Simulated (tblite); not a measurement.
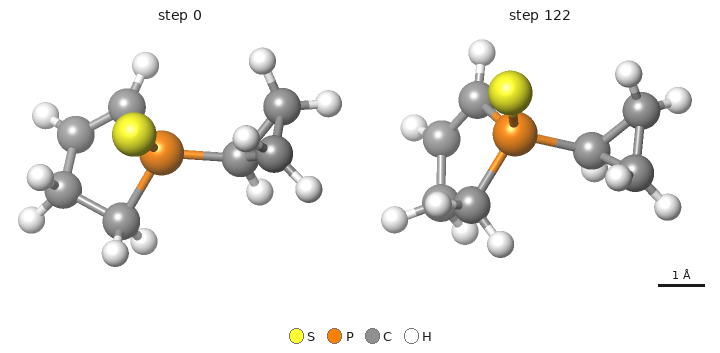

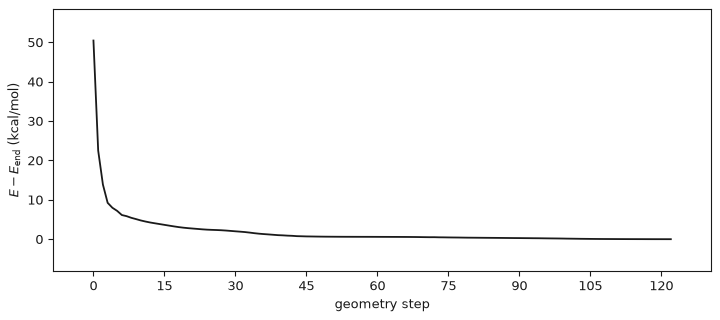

First and last geometry of a relaxation of C7H11PS, with the history of the run. The picture is a ball-and-stick view, seen at a tilt.

Method: tblite 0.8.0, GFN2-xTB geometry optimisation, gas phase. 

Read the history and describe the run.

Answer. It converged. After 122 geometry steps the energy has fallen by 50.5 kcal/mol. The largest move after the best rigid fit is that of an H atom, 1.74 Å. By element the largest moves are H 1.74 Å, S 1.08 Å, C 0.77 Å, P 0.53 Å. Near-neighbour distances that change, for instance: P–S 1.706 → 1.936 Å, C–P 1.758 → 1.829 Å, C–C 1.454 → 1.499 Å, C–H 1.128 → 1.092 Å. Bond angles that change, for instance: P–C–C 96.1° → 107.0°, S–P–C 106.8° → 116.9°, C–P–C 113.0° → 105.4°. Among other motions, torsion angles change about C–C by about 65°, C–P by about 60°, C–C by about 50°. Cost: 1.1 s on 1 thread of Arm Neoverse V1, on a shared host.

```
step  E − E(0), kcal/mol
   0                0.00
   1              -27.95
   2              -36.58
   3              -41.22
   4              -42.48
   5              -43.26
   6              -44.32
   7              -44.61
   8              -45.03
   9              -45.36
  10              -45.70
  16              -47.02
  22              -47.86
  28              -48.26
  34              -48.94
  39              -49.43
  45              -49.76
  51              -49.84
  57              -49.86
  63              -49.88
  69              -49.92
  75              -50.01
  81              -50.09
  87              -50.15
  93              -50.21
  98              -50.28
 104              -50.38
 110              -50.43
 116              -50.45
 122              -50.46
```
